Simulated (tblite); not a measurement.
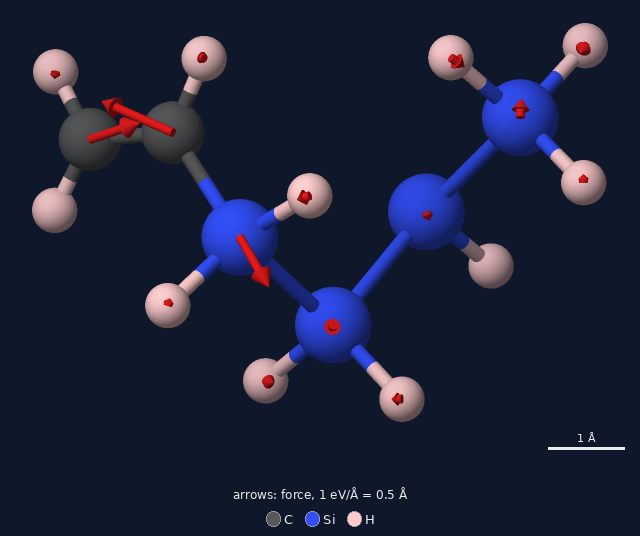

Starting geometry of C$_{2}$H$_{11}$Si$_{4}$ (multiplicity 2) with the computed forces as red arrows. Style: ball-and-stick. Shown at a tilt.

Level of theory: GFN2-xTB geometry optimisation, gas phase (tblite). 

Is this structure relaxed? If not, where do the atoms go?

It isn't relaxed: the largest force vector, on a C atom, is 2.48 eV/Å. The final displacements have little in common with the starting forces (cosine between the two patterns 0.09). The largest move after the best rigid fit is that of an H atom, 1.01 Å. By element the largest moves are H 1.01 Å, Si 0.60 Å, C 0.40 Å. Some distances before and after: C–Si 1.819 → 1.879 Å, C–C 1.356 → 1.323 Å, H–Si 1.495 → 1.468 Å, Si–Si 2.299 → 2.318 Å. Among the angles between lasting bonds that change: Si–Si–Si 107.5° → 124.2°, Si–Si–H 111.0° → 117.6°, H–Si–H 108.2° → 102.2°. Among other motions, groups turn about C–Si by about 35°, Si–Si by about 25°, Si–Si by about 25°. The energy falls by 26.3 kJ/mol in 147 geometry steps. The run took 1.4 s on 1 thread of Arm Neoverse V1, on a shared host.
